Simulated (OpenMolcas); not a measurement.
C₃H₈O: single-point calculation (part 1 of 2)

- system: C₃H₈O
- method: HF/ANO-XS-VDZ, RHF (OpenMolcas 26.06)

The geometry comes from this level: PBE0-D4/def2-TZVP.

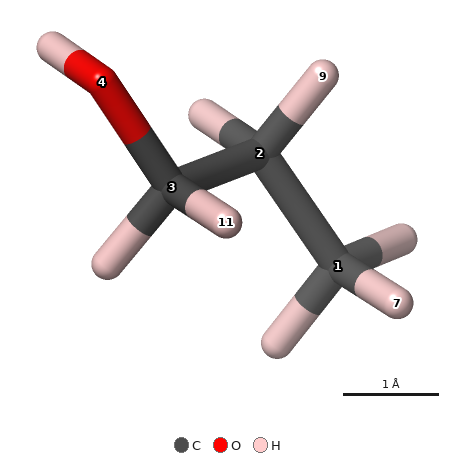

**Figure 1.** The structure as given in the input (stick view, seen at a tilt; atoms are numbered from 1 in the order of the input).

Input file:
```
* C3H8O Hartree-Fock
>>> EXPORT MOLCAS_PRINT=2

&GATEWAY
 Coord
 12
 angstrom
 C       -0.969100       1.139200      -0.250500
 C       -0.161900       0.113800       0.526800
 C        0.802100      -0.651000      -0.358500
 O        1.602700      -1.571400       0.351900
 H       -1.556100       0.666100      -1.042600
 H       -1.662800       1.676100       0.399200
 H       -0.316500       1.879500      -0.721400
 H       -0.839700      -0.597900       1.015100
 H        0.408200       0.599300       1.325000
 H        0.247500      -1.152600      -1.166000
 H        1.500700       0.042600      -0.835000
 H        1.022000      -2.198800       0.790000
 Basis=ANO-XS-VDZ
 Group=NoSym
 RICD

&SEWARD

&SCF
 PrOrbitals=0
```

Command:
```bash
export MOLCAS_MEM=1860
pymolcas step1.inp > step1.log
```

The program's output:
```
--- Start Module: gateway ---

                                              &GATEWAY

                       available to each process: 1.9 GB of memory, 1 thread

++    Symmetry information:
      ---------------------

                    Character Table for C1

                             E
                    a        1  x, y, xy, Rz, z, xz, Ry, yz, Rx, I
--

++    Basis set information:
      ----------------------

      Basis set label: C.ANO-XS...3S2P.

      Electronic valence basis set:
      ------------------
      Associated Effective Charge   6.000000 au
      Associated Actual Charge      6.000000 au
      Nuclear Model: Finite nucleus - Gaussian distribution
        Gaussian exponent, Xi/bohr**(-2):  6.80775E+08

      Shell  nPrim  nBasis  Cartesian Spherical Contaminant
         s       8       3        X
         p       4       2        X

      Basis set label: O.ANO-XS...3S2P.

      Electronic valence basis set:
      ------------------
      Associated Effective Charge   8.000000 au
      Associated Actual Charge      8.000000 au
      Nuclear Model: Finite nucleus - Gaussian distribution
        Gaussian exponent, Xi/bohr**(-2):  5.86314E+08

      Shell  nPrim  nBasis  Cartesian Spherical Contaminant
         s       8       3        X
         p       4       2        X

      Basis set label: H.ANO-XS...2S.

      Electronic valence basis set:
      ------------------
      Associated Effective Charge   1.000000 au
      Associated Actual Charge      1.000000 au
      Nuclear Model: Finite nucleus - Gaussian distribution
        Gaussian exponent, Xi/bohr**(-2):  2.12482E+09

      Shell  nPrim  nBasis  Cartesian Spherical Contaminant
         s       4       2        X
--

++    Molecular structure info:
      -------------------------

                    ************************************************
                    **** Cartesian Coordinates / bohr, angstrom ****
                    ************************************************

     Center  Label                x              y              z                     x              y              z
        1      C1              -1.831334       2.152776      -0.473376             -0.969100       1.139200      -0.250500
        2      C2              -0.305947       0.215051       0.995508             -0.161900       0.113800       0.526800
        3      C3               1.515749      -1.230212      -0.677467              0.802100      -0.651000      -0.358500
        4      O4               3.028664      -2.969516       0.664995              1.602700      -1.571400       0.351900
        5      H5              -2.940603       1.258747      -1.970228             -1.556100       0.666100      -1.042600
        6      H6              -3.142237       3.167370       0.754379             -1.662800       1.676100       0.399200
        7      H7              -0.598098       3.551740      -1.363248             -0.316500       1.879500      -0.721400
        8      H8              -1.586803      -1.129867       1.918261             -0.839700      -0.597900       1.015100
        9      H9               0.771386       1.132513       2.503887              0.408200       0.599300       1.325000
       10      H10              0.467707      -2.178098      -2.203421              0.247500      -1.152600      -1.166000
       11      H11              2.835912       0.080502      -1.577921              1.500700       0.042600      -0.835000
       12      H12              1.931300      -4.155130       1.492884              1.022000      -2.198800       0.790000

                    ***************************************
                    *    InterNuclear Distances / bohr    *
                    ***************************************

               1 C1            2 C2            3 C3            4 O4            5 H5            6 H6
    1 C1       0.000000
    2 C2       2.870401        0.000000
    3 C3       4.763321        2.864647        0.000000
    4 O4       7.152156        4.622806        2.667638        0.000000
    5 H5       2.066478        4.101988        5.265474        7.775265        0.000000
    6 H6       2.062826        4.101082        6.563973        8.703411        3.332714        0.000000
    7 H7       2.066360        4.096655        5.273112        7.732655        3.333702        3.332375
    8 H8       4.068842        2.073854        4.046443        5.124209        4.760105        4.715956
    9 H9       4.084016        2.068234        4.032066        5.030255        5.814852        4.745299
   10 H10      5.199530        4.069256        2.079764        3.925894        4.845912        7.096077
   11 H11      5.224703        4.063486        2.066790        3.790836        5.908493        7.120859
   12 H12      7.603504        4.934687        3.665822        1.815293        8.064654        8.938969

               7 H7            8 H8            9 H9           10 H10          11 H11          12 H12
    7 H7       0.000000
    8 H8       5.802007        0.000000
    9 H9       4.762655        3.319997        0.000000
   10 H10      5.888368        4.723141        5.762908        0.000000
   11 H11      4.887536        5.766168        4.693629        3.331804        0.000000
   12 H12      8.599488        4.659422        5.506968        4.439980        5.309307        0.000000

                    *******************************************
                    *    InterNuclear Distances / angstrom    *
                    *******************************************

               1 C1            2 C2            3 C3            4 O4            5 H5            6 H6
    1 C1       0.000000
    2 C2       1.518951        0.000000
    3 C3       2.520641        1.515906        0.000000
    4 O4       3.784758        2.446283        1.411653        0.000000
    5 H5       1.093533        2.170679        2.786369        4.114493        0.000000
    6 H6       1.091600        2.170199        3.473505        4.605647        1.763596        0.000000
    7 H7       1.093470        2.167856        2.790411        4.091945        1.764119        1.763417
    8 H8       2.153138        1.097436        2.141286        2.711615        2.518939        2.495577
    9 H9       2.161168        1.094462        2.133677        2.661896        3.077087        2.511104
   10 H10      2.751473        2.153358        1.100563        2.077494        2.564346        3.755082
   11 H11      2.764794        2.150304        1.093698        2.006024        3.126640        3.768196
   12 H12      4.023601        2.611324        1.939869        0.960612        4.267631        4.730299

               7 H7            8 H8            9 H9           10 H10          11 H11          12 H12
    7 H7       0.000000
    8 H8       3.070290        0.000000
    9 H9       2.520289        1.756867        0.000000
   10 H10      3.115990        2.499379        3.049600        0.000000
   11 H11      2.586372        3.051325        2.483761        1.763115        0.000000
   12 H12      4.550653        2.465660        2.914162        2.349536        2.809564        0.000000

                    **************************************
                    *    Valence Bond Angles / degree    *
                    **************************************
                          Atom centers                 Phi
                      2 C2       1 C1       5 H5       111.34
                      2 C2       1 C1       6 H6       111.42
                      2 C2       1 C1       7 H7       111.12
                      5 H5       1 C1       6 H6       107.62
                      5 H5       1 C1       7 H7       107.54
                      6 H6       1 C1       7 H7       107.61
                      1 C1       2 C2       3 C3       112.31
                      1 C1       2 C2       8 H8       109.71
                      1 C1       2 C2       9 H9       110.52
                      3 C3       2 C2       8 H8       108.99
                      3 C3       2 C2       9 H9       108.57
                      8 H8       2 C2       9 H9       106.55
                      2 C2       3 C3       4 O4       113.31
                      2 C2       3 C3      10 H10      109.75
                      2 C2       3 C3      11 H11      109.92
                      4 O4       3 C3      10 H10      110.97
                      4 O4       3 C3      11 H11      105.69
                     10 H10      3 C3      11 H11      106.93
                      3 C3       4 O4      12 H12      108.21

           ***************************************************************
           *              Valence Dihedral Angles / degree               *
           ***************************************************************
                    Atom centers                       Phi1     Phi2     Theta
           5 H5       1 C1       2 C2       8 H8        111.34   109.71   -61.94
           5 H5       1 C1       2 C2       9 H9        111.34   110.52  -179.14
           6 H6       1 C1       2 C2       8 H8        111.42   109.71    58.22
           6 H6       1 C1       2 C2       9 H9        111.42   110.52   -58.98
           7 H7       1 C1       2 C2       8 H8        111.12   109.71   178.22
           7 H7       1 C1       2 C2       9 H9        111.12   110.52    61.01
           3 C3       2 C2       1 C1       5 H5        112.31   111.34    59.44
           3 C3       2 C2       1 C1       6 H6        112.31   111.42   179.60
           3 C3       2 C2       1 C1       7 H7        112.31   111.12   -60.40
           1 C1       2 C2       3 C3       4 O4        112.31   113.31   177.53
           1 C1       2 C2       3 C3      10 H10       112.31   109.75   -57.80
           1 C1       2 C2       3 C3      11 H11       112.31   109.92    59.54
           8 H8       2 C2       3 C3      10 H10       108.99   109.75    63.98
           8 H8       2 C2       3 C3      11 H11       108.99   109.92  -178.67
           9 H9       2 C2       3 C3      10 H10       108.57   109.75   179.67
           9 H9       2 C2       3 C3      11 H11       108.57   109.92   -62.99
           4 O4       3 C3       2 C2       8 H8        113.31   108.99   -60.68
           4 O4       3 C3       2 C2       9 H9        113.31   108.57    55.01
           2 C2       3 C3       4 O4      12 H12       113.31   108.21    59.34
          10 H10      3 C3       4 O4      12 H12       110.97   108.21   -64.67
          11 H11      3 C3       4 O4      12 H12       105.69   108.21   179.76
--

            Nuclear Potential Energy            130.78704053 au

--- Stop Module: gateway /rc=_RC_ALL_IS_WELL_ ---

--- Start Module: seward ---

                                              &SEWARD

                       available to each process: 1.9 GB of memory, 1 thread
```

Cost: the OpenMolcas run behind this (12 atoms in its input) took 1.8 s of wall time on one thread of Arm Neoverse V2. The host was shared, so the time is rough.
